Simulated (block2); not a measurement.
**LiCl (SMILES [Li][Cl]): DMRG/STO-3G**

Aim: the vertical singlet–triplet gap of LiCl at DMRG/STO-3G, from 2 runs. 

The calculation is run with block2 0.5.4.

3 further runs of the same task are left out: 1 that didn't finish, 2 set aside as unsound or not needed.

**1. The molecule**

LiCl: 2 atoms, total charge 0, spin state singlet. SMILES: `[Li][Cl]`. The shape comes from GFN2-xTB, which is rough for such elements, and wasn't checked as a minimum.

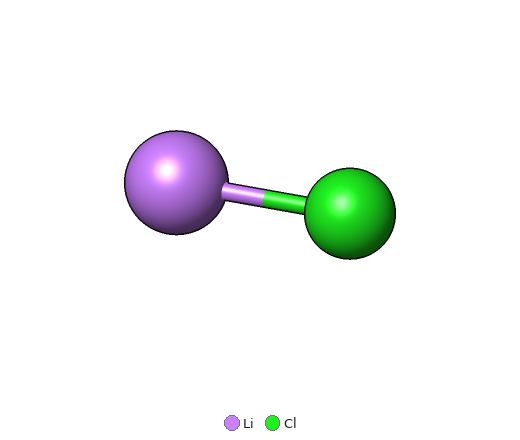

The structure, seen from a chosen angle (lithium purple, chlorine green).

**2. A single-point energy at DMRG/STO-3G**

job.py reads:

```python
import numpy as np
from pyscf import cc, dft, gto, mcscf, mp, scf
from pyblock2._pyscf.ao2mo import integrals as itg
from pyblock2.driver.core import DMRGDriver, SymmetryTypes

geom = """
Li     0.832750    -0.297430     0.418580
Cl    -0.832750     0.297430    -0.418580
"""
mol = gto.M(
    atom=geom,
    basis="sto-3g",
    charge=0,
    spin=0,
    verbose=4,
)
print("nao = %d" % (mol.nao))
mf = scf.RHF(mol)
mf.conv_tol = 1e-10
mf.max_cycle = 200
mf.kernel()
if not mf.converged:
    mf = mf.newton().run(mf.mo_coeff, mf.mo_occ)
print("SCF energy = %.10f" % (mf.e_tot))
# single-reference ladder for comparison
ref = mf
pt = mp.MP2(ref, frozen=5).run()
mycc = cc.CCSD(ref, frozen=5)
mycc.max_cycle = 150
mycc.kernel()
print(f"E(MP2) = {pt.e_tot:.10f}")
if mycc.converged:
    print("E(CCSD) = %.10f" % (mycc.e_tot))
    print(f"E(CCSD(T)) = {mycc.e_tot + mycc.ccsd_t():.10f}")
    print(f"T1 = {mycc.get_t1_diagnostic():.4f}")
# a few density functionals on the same geometry and basis
ks = dft.RKS(mol, xc="camb3lyp").set(conv_tol=1e-9, verbose=3).run()
if ks.converged:
    print(f"E(CAM-B3LYP) = {ks.e_tot:.8f}")
ks = dft.RKS(mol, xc="revpbe").set(conv_tol=1e-9, verbose=3).run()
if ks.converged:
    print("E(revPBE) = %.8f" % (ks.e_tot))
ks = dft.RKS(mol, xc="wb97x").set(conv_tol=1e-9, verbose=3).run()
if ks.converged:
    print("E(wB97X) = %.8f" % (ks.e_tot))
# CCSD natural orbitals
occ_no, mo = mcscf.addons.make_natural_orbitals(cc.CCSD(mf, frozen=5).run())
mf.mo_coeff = mo
ncas, n_elec, spin, ecore, h1e, g2e, orb_sym = itg.get_rhf_integrals(mf, ncore=5, ncas=9, pg_symm=False, g2e_symm=1)
driver = DMRGDriver(scratch="./tmp", symm_type=SymmetryTypes.SU2, stack_mem=1500 << 20, n_threads=1)
# orbital ordering
idx = driver.orbital_reordering(h1e, g2e, method="fiedler")
print("orbital order:", idx.tolist())
h1e = h1e[np.ix_(idx, idx)]
g2e = g2e[np.ix_(idx, idx, idx, idx)]
orb_sym = np.array(orb_sym)[idx]
driver.initialize_system(n_sites=ncas, n_elec=n_elec, spin=spin, orb_sym=orb_sym)
mpo = driver.get_qc_mpo(h1e=h1e, g2e=g2e, ecore=ecore, iprint=0)
occs = np.array([1.8] * 5 + [0.2] * 4)[idx]
ket = driver.get_random_mps(tag="GS", bond_dim=25, nroots=1, occs=occs)
bond_dims = [25] * 2 + [50] * 4 + [100] * 3
noises = [0.0001] * 2 + [0.0001] * 4 + [1e-05] * 3 + [0]
thrds = [1e-08] * 9
e = driver.dmrg(mpo, ket, n_sweeps=15, tol=1e-07, bond_dims=bond_dims, noises=noises, thrds=thrds, iprint=2)
ms, dws, es = driver.get_dmrg_results()
print("max discarded weight = %.3e" % (dws[-1]))
print("E(final) = %.10f" % (e))
# exact diagonalisation in the same space
ci = mcscf.CASCI(mf, 9, (5, 5))
ci.fix_spin_(ss=0)
ci.fcisolver.conv_tol = 1e-10
ci.fcisolver.max_cycle = 200
ci.kernel()
print("E(FCI) = %.10f" % (ci.e_tot))
```

The run is started by

```
$ python job.py
```

The program printed:

```text
[INPUT] verbose = 4
[INPUT] num. atoms = 2
[INPUT] num. electrons = 20
[INPUT] charge = 0
[INPUT] spin (= nelec alpha-beta = 2S) = 0
[INPUT] symmetry False subgroup None
[INPUT] Mole.unit = angstrom
[INPUT] Symbol           X                Y                Z      unit          X                Y                Z       unit  Magmom
[INPUT]  1 Li     0.832750000000  -0.297430000000   0.418580000000 AA    1.573669430232  -0.562061241229   0.791001561220 Bohr   0.0
[INPUT]  2 Cl    -0.832750000000   0.297430000000  -0.418580000000 AA   -1.573669430232   0.562061241229  -0.791001561220 Bohr   0.0

nuclear repulsion = 13.7927902540109
number of shells = 8
number of NR pGTOs = 42
number of NR cGTOs = 14
basis = sto-3g
ecp = {}
CPU time:         1.17
nao = 14

******** <class 'pyscf.scf.hf.RHF'> ********
method = RHF
initial guess = minao
damping factor = 0
level_shift factor = 0
DIIS = <class 'pyscf.scf.diis.CDIIS'>
diis_start_cycle = 1
diis_space = 8
diis_damp = 0
SCF conv_tol = 1e-10
SCF conv_tol_grad = None
SCF max_cycles = 200
direct_scf = True
direct_scf_tol = 1e-13
chkfile to save SCF result = tmp6e4dz_37
max_memory 1800 MB (current use 108 MB)
Set gradient conv threshold to 1e-05
Initial guess from minao.
init E= -461.434057262815
  HOMO = -0.489597694526979  LUMO = -0.0167662316973926  gap/eV = 12.86640
[... 17 lines left out ...]
converged SCF energy = -461.992227222818
[... 98 lines left out ...]
CCSD converged
[... 29 lines left out ...]
 --> Site =    7-   8 .. Mmps =   12 Ndav =   3 E =   -462.0026054042 Error = 5.60e-21 FLOPS = 1.01e+08 Tdav = 0.00 T = 0.01
[... 16 lines left out ...]
 <-- Site =    0-   1 .. Mmps =   15 Ndav =   4 E =   -462.0067323388 Error = 9.25e-22 FLOPS = 9.03e+07 Tdav = 0.00 T = 0.01
[... 16 lines left out ...]
 --> Site =    7-   8 .. Mmps =   13 Ndav =   1 E =   -462.0112513211 Error = 1.67e-20 FLOPS = 1.62e+08 Tdav = 0.00 T = 0.02
[... 16 lines left out ...]
 <-- Site =    0-   1 .. Mmps =   15 Ndav =   1 E =   -462.0113072659 Error = 1.24e-21 FLOPS = 2.20e+08 Tdav = 0.00 T = 0.01
[... 16 lines left out ...]
 --> Site =    7-   8 .. Mmps =   13 Ndav =   1 E =   -462.0113101601 Error = 1.33e-20 FLOPS = 1.80e+08 Tdav = 0.00 T = 0.02
[... 16 lines left out ...]
 <-- Site =    0-   1 .. Mmps =   13 Ndav =   1 E =   -462.0113172786 Error = 6.47e-21 FLOPS = 1.67e+08 Tdav = 0.00 T = 0.01
[... 16 lines left out ...]
 --> Site =    7-   8 .. Mmps =   13 Ndav =   1 E =   -462.0113260416 Error = 1.72e-21 FLOPS = 1.86e+08 Tdav = 0.00 T = 0.02
[... 16 lines left out ...]
 <-- Site =    0-   1 .. Mmps =   13 Ndav =   1 E =   -462.0113260254 Error = 2.86e-21 FLOPS = 2.90e+08 Tdav = 0.00 T = 0.02
[... 11 lines left out ...]
 --> Site =    2-   3 .. Mmps =   35 Ndav =   1 E =   -462.0113260254 Error = 0.00e+00 FLOPS = 1.14e+09 Tdav = 0.00 T = 0.07
 --> Site =    3-   4 .. Mmps =  100 Ndav =   3 E =   -462.0113260775 Error = 1.52e-09 FLOPS = 2.77e+09 Tdav = 0.02 T = 0.23
 --> Site =    4-   5 .. Mmps =  100 Ndav =   2 E =   -462.0113260744 Error = 9.48e-09 FLOPS = 2.77e+09 Tdav = 0.02 T = 0.25
 --> Site =    5-   6 .. Mmps =  100 Ndav =   1 E =   -462.0113260527 Error = 1.58e-11 FLOPS = 1.15e+09 Tdav = 0.00 T = 0.09
 --> Site =    6-   7 .. Mmps =   67 Ndav =   1 E =   -462.0113260527 Error = 3.23e-21 FLOPS = 6.84e+08 Tdav = 0.00 T = 0.07
 --> Site =    7-   8 .. Mmps =   13 Ndav =   1 E =   -462.0113260527 Error = 1.22e-20 FLOPS = 2.10e+08 Tdav = 0.00 T = 0.03
[... 8 lines left out ...]
Sweep =    9 | Direction = backward | Bond dimension =  100 | Noise =  0.00e+00 | Dav threshold =  1.00e-08
 <-- Site =    7-   8 .. Mmps =    3 Ndav =   1 E =   -462.0113260527 Error = 0.00e+00 FLOPS = 2.34e+08 Tdav = 0.00 T = 0.02
 <-- Site =    6-   7 .. Mmps =   10 Ndav =   1 E =   -462.0113260527 Error = 0.00e+00 FLOPS = 6.64e+08 Tdav = 0.00 T = 0.05
 <-- Site =    5-   6 .. Mmps =   35 Ndav =   1 E =   -462.0113260527 Error = 0.00e+00 FLOPS = 1.43e+09 Tdav = 0.00 T = 0.07
 <-- Site =    4-   5 .. Mmps =  100 Ndav =   2 E =   -462.0113260739 Error = 4.64e-10 FLOPS = 3.03e+09 Tdav = 0.02 T = 0.24
 <-- Site =    3-   4 .. Mmps =  100 Ndav =   2 E =   -462.0113260777 Error = 1.14e-09 FLOPS = 2.47e+09 Tdav = 0.02 T = 0.25
 <-- Site =    2-   3 .. Mmps =   47 Ndav =   1 E =   -462.0113260714 Error = 4.32e-20 FLOPS = 1.30e+09 Tdav = 0.00 T = 0.10
 <-- Site =    1-   2 .. Mmps =   18 Ndav =   1 E =   -462.0113260714 Error = 2.34e-20 FLOPS = 4.47e+08 Tdav = 0.00 T = 0.04
 <-- Site =    0-   1 .. Mmps =    6 Ndav =   1 E =   -462.0113260714 Error = 3.26e-21 FLOPS = 3.67e+07 Tdav = 0.00 T = 0.01
Time elapsed =      4.856 | E =    -462.0113260777 | DE = -1.81e-10 | DW = 1.14061e-09
Time sweep =        0.773 | 91.4 MFLOP/SWP
 | Dmem = 914 KB (8%) | Imem = 83.3 KB (97%) | Hmem = 10.8 MB | Wmem = 36.6 KB | Pmem = 0 B
 | Tread = 0.010 | Twrite = 0.010 | Tfpread = 0.010 | Tfpwrite = 0.009 | Tmporead = 0.000
 | data = 1.79 MB | cpsd = 1.30 MB | Tasync = 0.000
 | Trot = 0.027 | Tctr = 0.000 | Tint = 0.000 | Tmid = 0.000 | Tdctr = 0.001 | Tdiag = 0.006 | Tinfo = 0.009
 | Teff = 0.581 | Tprt = 0.000 | Teig = 0.039 | Tblk = 0.723 | Tmve = 0.048 | Tdm = 0.000 | Tsplt = 0.005 | Tsvd = 0.000 | Torth = 0.000

max discarded weight = 1.141e-09
E(final) = -462.0113260777

******** <class 'pyscf.mcscf.casci.CASCI'> ********
CAS (5e+5e, 9o), ncore = 5, nvir = 0
natorb = False
canonicalization = True
sorting_mo_energy = False
max_memory 1800 MB (current use 295 MB)
******** <class 'pyscf.fci.addons.SpinPenaltyFCISolver'> ********
max. cycles = 200
conv_tol = 1e-10
davidson only = True
linear dependence = 1e-12
level shift = 0.001
max iter space = 12
max_memory 1800 MB
nroots = 1
pspace_size = 400
spin = None
Density matrix diagonal elements [1.99990529e+00 1.99965648e+00 1.98372569e+00 1.98372569e+00
 1.98530251e+00 1.51830670e-02 1.61658674e-02 1.61658674e-02
 1.69539268e-04]
CASCI converged
CASCI E = -462.011326081504  E(CI) = -27.6316065483677  S^2 = 0.0000000
E(FCI) = -462.0113260815
```

It took 12 s on 1 thread of Intel Xeon at 2.50GHz (Skylake/Cascade Lake), shared host; peak memory 0.28 GiB.

**3. The triplet: the energy at DMRG/STO-3G**

dmrg.py reads:

```python
import numpy as np
from pyscf import cc, dft, gto, mcscf, mp, scf
from pyblock2._pyscf.ao2mo import integrals as itg
from pyblock2.driver.core import DMRGDriver, SymmetryTypes

geom = """
Li     1.57366943    -0.56206124     0.79100156
Cl    -1.57366943     0.56206124    -0.79100156
"""
mol = gto.M(
    atom=geom,
    basis="sto-3g",
    unit="bohr",
    charge=0,
    spin=2,
    verbose=3,
    max_memory=2000,
)
print("basis functions = %d" % (mol.nao))
mf = scf.ROHF(mol)
mf.conv_tol = 1e-10
mf.max_cycle = 200
mf.kernel()
if not mf.converged:
    mf = mf.newton().run(mf.mo_coeff, mf.mo_occ)
print(f"reference energy = {mf.e_tot:.10f}")
ref = scf.UHF(mol).run(mf.make_rdm1(), conv_tol=1e-10)
pt = mp.MP2(ref, frozen=5).run()
mycc = cc.CCSD(ref, frozen=5)
mycc.max_cycle = 150
mycc.kernel()
print("E(MP2) = %.10f" % (pt.e_tot))
if mycc.converged:
    print("E(CCSD) = %.10f" % (mycc.e_tot))
    print("CCSD(T) total energy = %.10f" % (mycc.e_tot + mycc.ccsd_t()))
ks = dft.UKS(mol, xc="camb3lyp").set(conv_tol=1e-9, verbose=3).run(mf.make_rdm1())
if ks.converged:
    print("E(CAM-B3LYP) = %.8f" % (ks.e_tot))
ks = dft.UKS(mol, xc="revpbe").set(conv_tol=1e-9, verbose=3).run(mf.make_rdm1())
if ks.converged:
    print("E(revPBE) = %.8f" % (ks.e_tot))
ks = dft.UKS(mol, xc="wb97x").set(conv_tol=1e-9, verbose=3).run(mf.make_rdm1())
if ks.converged:
    print("E(wB97X) = %.8f" % (ks.e_tot))
occ_no, mo = mcscf.addons.make_natural_orbitals(cc.CCSD(mf.to_uhf(), frozen=5).run())
mf.mo_coeff = mo
ncas, n_elec, spin, ecore, h1e, g2e, orb_sym = itg.get_rhf_integrals(mf, ncore=5, ncas=9, pg_symm=False, g2e_symm=1)
driver = DMRGDriver(scratch="./tmp", symm_type=SymmetryTypes.SU2, stack_mem=1500 << 20, n_threads=1)
idx = driver.orbital_reordering(h1e, g2e, method="fiedler")
print("orbital order:", idx.tolist())
h1e = h1e[np.ix_(idx, idx)]
g2e = g2e[np.ix_(idx, idx, idx, idx)]
orb_sym = np.array(orb_sym)[idx]
driver.initialize_system(n_sites=ncas, n_elec=n_elec, spin=spin, orb_sym=orb_sym)
mpo = driver.get_qc_mpo(h1e=h1e, g2e=g2e, ecore=ecore, iprint=0)
occs = np.array([1.7] * 4 + [1.0] * 2 + [0.3] * 3)[idx]
ket = driver.get_random_mps(tag="GS", bond_dim=25, nroots=1, occs=occs)
bond_dims = [25] * 2 + [50] * 4 + [100] * 3
noises = [0.0001] * 2 + [0.0001] * 4 + [1e-05] * 3 + [0]
thrds = [1e-09] * 9
e = driver.dmrg(mpo, ket, n_sweeps=15, tol=1e-06, bond_dims=bond_dims, noises=noises, thrds=thrds, iprint=1)
ms, dws, es = driver.get_dmrg_results()
print("DW = %.3e" % (dws[-1]))
print(f"total energy = {e:.10f}")
dm1 = driver.get_1pdm(ket)
print("NOONs =", np.round(np.linalg.eigvalsh(dm1)[::-1], 5).tolist())
c_act = mf.mo_coeff[:, 5:14][:, idx]
dm_ao = c_act @ dm1 @ c_act.T + 2 * mf.mo_coeff[:, :5] @ mf.mo_coeff[:, :5].T
print("dipole moment (debye) =", np.round(scf.hf.dip_moment(mol, dm_ao, verbose=0), 4).tolist())
print("largest bipartite entropy = %.4f" % (max(driver.get_bipartite_entanglement(ket))))
ci = mcscf.CASCI(mf, 9, (6, 4))
ci.fix_spin_(ss=2)
ci.fcisolver.conv_tol = 1e-10
ci.fcisolver.max_cycle = 200
ci.kernel()
print(f"E(FCI) = {ci.e_tot:.10f}")
```

The run is started by

```
$ python dmrg.py
```

The program printed:

```text
basis functions = 14
converged SCF energy = -461.849954797101
reference energy = -461.8499547971
converged SCF energy = -461.850113303813  <S^2> = 2.0003516  2S+1 = 3.0002344
E(UMP2) = -461.853024245028  E_corr = -0.00291094121471996
E(SCS-UMP2) = -461.853221236441  E_corr = -0.00310793262758843
E(UCCSD) = -461.8543354850833  E_corr = -0.00422218126981179
E(MP2) = -461.8530242450
E(CCSD) = -461.8543354851
UCCSD(T) correction = -8.00326089078631e-05
CCSD(T) total energy = -461.8544155177

WARN: HOMO -0.10973372718032 >= LUMO -0.216124626962931

WARN: HOMO -0.109710326139316 >= LUMO -0.21857109954878

WARN: HOMO -0.110015461530349 >= LUMO -0.217757076213808

WARN: HOMO -0.110042483108069 >= LUMO -0.21760655566152

WARN: HOMO -0.110045943118532 >= LUMO -0.217598297188259

WARN: HOMO -0.110045628567642 >= LUMO -0.217599078561161

converged SCF energy = -462.462901770442  <S^2> = 2.0002274  2S+1 = 3.0001516
E(CAM-B3LYP) = -462.46290177

WARN: HOMO -0.0425984943165411 >= LUMO -0.317657822746422

WARN: HOMO -0.0435484479883213 >= LUMO -0.320837948664964

WARN: HOMO -0.0439315176961914 >= LUMO -0.31960236180886

WARN: HOMO -0.0439216412088865 >= LUMO -0.319672040668379

WARN: HOMO -0.04392302469284 >= LUMO -0.319670413628654

WARN: HOMO -0.0439230154206457 >= LUMO -0.319670425315277

converged SCF energy = -462.398893397465  <S^2> = 2.0000973  2S+1 = 3.0000649
E(revPBE) = -462.39889340

WARN: HOMO -0.138229117518361 >= LUMO -0.173477293508741

WARN: HOMO -0.13869523564956 >= LUMO -0.173211171625556

WARN: HOMO -0.138852966724219 >= LUMO -0.172907921895184

WARN: HOMO -0.13888135483203 >= LUMO -0.172782243560954

WARN: HOMO -0.13888309640409 >= LUMO -0.172761965342097

WARN: HOMO -0.138884341244568 >= LUMO -0.172759318096794

WARN: HOMO -0.138884321860766 >= LUMO -0.172759218214833

WARN: HOMO -0.138884476941869 >= LUMO -0.172759045906476

WARN: HOMO -0.138884323124303 >= LUMO -0.172759165991209

WARN: HOMO -0.138884324361937 >= LUMO -0.172759251842017

WARN: HOMO -0.138884356182362 >= LUMO -0.172759157591329

WARN: HOMO -0.138884356973967 >= LUMO -0.172759166566366

WARN: HOMO -0.138884357738872 >= LUMO -0.172759163908761

converged SCF energy = -462.486410201958  <S^2> = 2.000281  2S+1 = 3.0001873
E(wB97X) = -462.48641020
E(UCCSD) = -461.8543347341732  E_corr = -0.004379937072604717
orbital order: [4, 2, 1, 3, 7, 0, 8, 6, 5]

Sweep =    0 | Direction =  forward | Bond dimension =   25 | Noise =  1.00e-04 | Dav threshold =  1.00e-09
Time elapsed =      0.449 | E =    -461.8539921025 | DW = 1.16594e-05

Sweep =    1 | Direction = backward | Bond dimension =   25 | Noise =  1.00e-04 | Dav threshold =  1.00e-09
Time elapsed =      0.894 | E =    -461.8542387408 | DE = -2.47e-04 | DW = 1.96046e-05

Sweep =    2 | Direction =  forward | Bond dimension =   50 | Noise =  1.00e-04 | Dav threshold =  1.00e-09
Time elapsed =      1.463 | E =    -461.8544073621 | DE = -1.69e-04 | DW = 3.88426e-07

Sweep =    3 | Direction = backward | Bond dimension =   50 | Noise =  1.00e-04 | Dav threshold =  1.00e-09
Time elapsed =      1.974 | E =    -461.8544267265 | DE = -1.94e-05 | DW = 7.98869e-07

Sweep =    4 | Direction =  forward | Bond dimension =   50 | Noise =  1.00e-04 | Dav threshold =  1.00e-09
Time elapsed =      2.531 | E =    -461.8544299052 | DE = -3.18e-06 | DW = 1.00047e-06

Sweep =    5 | Direction = backward | Bond dimension =   50 | Noise =  1.00e-04 | Dav threshold =  1.00e-09
Time elapsed =      2.992 | E =    -461.8544304252 | DE = -5.20e-07 | DW = 8.07747e-07

Sweep =    6 | Direction =  forward | Bond dimension =  100 | Noise =  1.00e-05 | Dav threshold =  1.00e-09
Time elapsed =      3.806 | E =    -461.8544312089 | DE = -7.84e-07 | DW = 7.54820e-09

Sweep =    7 | Direction = backward | Bond dimension =  100 | Noise =  1.00e-05 | Dav threshold =  1.00e-09
Time elapsed =      4.872 | E =    -461.8544312815 | DE = -7.26e-08 | DW = 1.64890e-08

Sweep =    8 | Direction =  forward | Bond dimension =  100 | Noise =  1.00e-05 | Dav threshold =  1.00e-09
Time elapsed =      5.756 | E =    -461.8544312890 | DE = -7.49e-09 | DW = 9.75979e-09

Sweep =    9 | Direction = backward | Bond dimension =  100 | Noise =  0.00e+00 | Dav threshold =  1.00e-07
Time elapsed =      6.580 | E =    -461.8544312824 | DE = 6.56e-09 | DW = 2.69814e-09

DW = 2.698e-09
total energy = -461.8544312824
NOONs = [1.99989, 1.99937, 1.99839, 1.99388, 1.00317, 0.99578, 0.00477, 0.00265, 0.00209]
dipole moment (debye) = [-3.6786, 1.3138, -1.849]
largest bipartite entropy = 0.0556
CASCI E = -461.854431331144  E(CI) = -27.4736382135636  S^2 = 2.0000000
E(FCI) = -461.8544313311
```

Run time: 16 s. Hardware: 1 thread of Intel Xeon at 2.50GHz (Skylake/Cascade Lake), shared host; peak memory 0.28 GiB.

**4. Summary of results**

At DMRG/STO-3G, 5 core orbitals frozen:

```
                                                        quantity          value
                                run 1, DMRG/STO-3G: total energy  -462.01133 Eh
              run 1, DMRG/STO-3G: T1 diagnostic of the CCSD step          0.018
                                           triplet: total energy  -461.85443 Eh
triplet: dipole moment (of the density that the program reports)         4.32 D
                vertical energy of the triplet above the singlet       4.269 eV
```

**Reading.** At this shape the triplet lies 4.27 eV (412 kJ/mol) above the singlet. In a minimal basis such a difference can be off by several eV, whatever the method.
